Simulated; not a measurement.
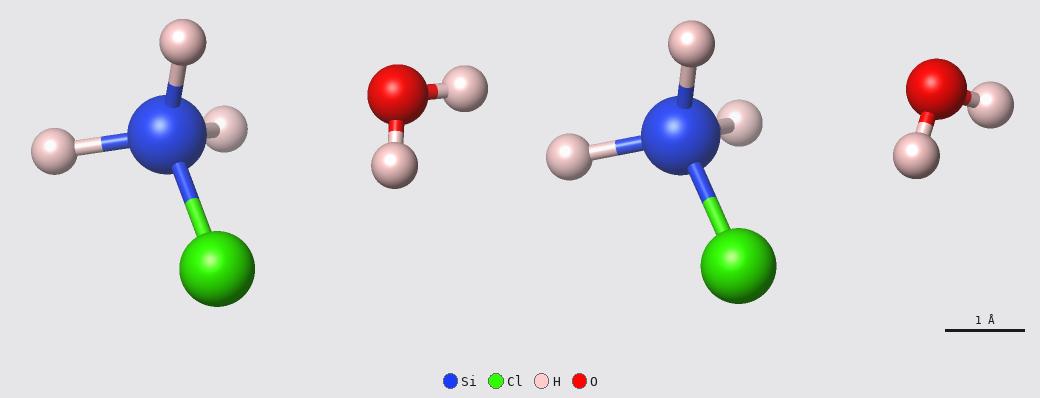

Two geometries of SiH5OCl, drawn at one scale. One is the start of a relaxation, the other its converged end. Style: ball-and-stick. Shown at a tilt.

Theory: RKS B3LYP/def2-TZVP. Settings: no spin polarisation; force threshold 0.03 eV/Å; at most 50 steps.

Which of the two is the end point?

Answer. The right one is the relaxed one. The run was meant to prepare an end point of a later path (reaction) calculation, from a guessed geometry; whether the relaxed structure still is that end point isn't judged here. The atom that moves furthest after the best rigid fit is the O atom (0.26 Å). By element the largest moves are O 0.26 Å, H 0.25 Å, Si 0.08 Å, Cl 0.08 Å. Among the contacts that change: Cl–Si 2.116 → 2.083 Å. After 8 accepted moves (11 points after the start) the energy has fallen by 0.51 kcal/mol. The largest force component goes from 0.4 to 0.0033 eV/Å. The line search rejected the trial steps at points 1, 5, 7 of the run, counted from 0. The forces were under the threshold at step 6 (counted from 0), but the run went on from there. Cost: 26 s on 4 threads of Arm Neoverse N1, with other jobs on the host, peak memory 0.24 GiB.

Limits of the set-up: the start holds two separate molecules, 2.6 Å apart at their closest, whose relative position is a soft coordinate and is computed without a dispersion correction.
